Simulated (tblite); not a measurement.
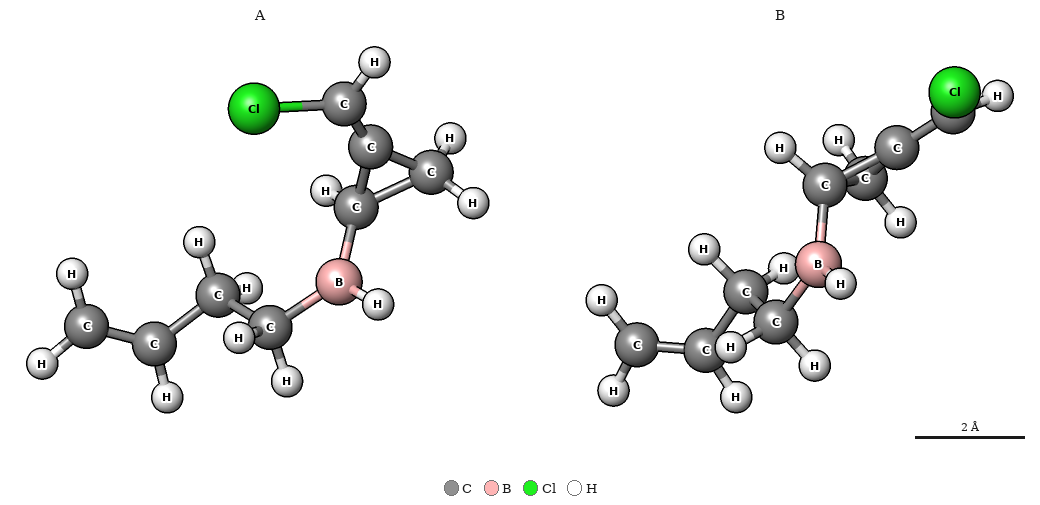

Two geometries of C8H12BCl, drawn at one scale. One is the start of a relaxation, the other its converged end. Style: ball-and-stick. Shown from a free direction.

These are results of GFN2-xTB geometry optimisation, gas phase in tblite 0.8.0, not measurements. 

> Which of the two is the end point?

Structure A is the relaxed one. Over 217 geometry steps the energy falls by 71.1 kJ/mol. The Cl atom moves most after the best rigid fit: 3.45 Å. Largest moves by element: Cl 3.45 Å, H 2.60 Å, C 1.68 Å, B 1.23 Å. Near-neighbour distances that change, for instance: C–C 1.510 → 1.452 Å, C–C 1.502 → 1.536 Å, C–H 1.110 → 1.077 Å, C–C 1.329 → 1.305 Å. Among the angles between lasting bonds that change: C–C–C 156.2° → 146.4°, Cl–C–H 122.1° → 113.4°, C–C–H 110.1° → 118.2°. Groups turn about B–C by about 100°.

Run time: the GFN2-xTB geometry optimisation behind this (22 atoms in its input) took 7 s (wall time) on one thread of Intel Xeon at 2.5 GHz, with a peak memory of 0.18 GiB. The host was shared, so the time is rough.
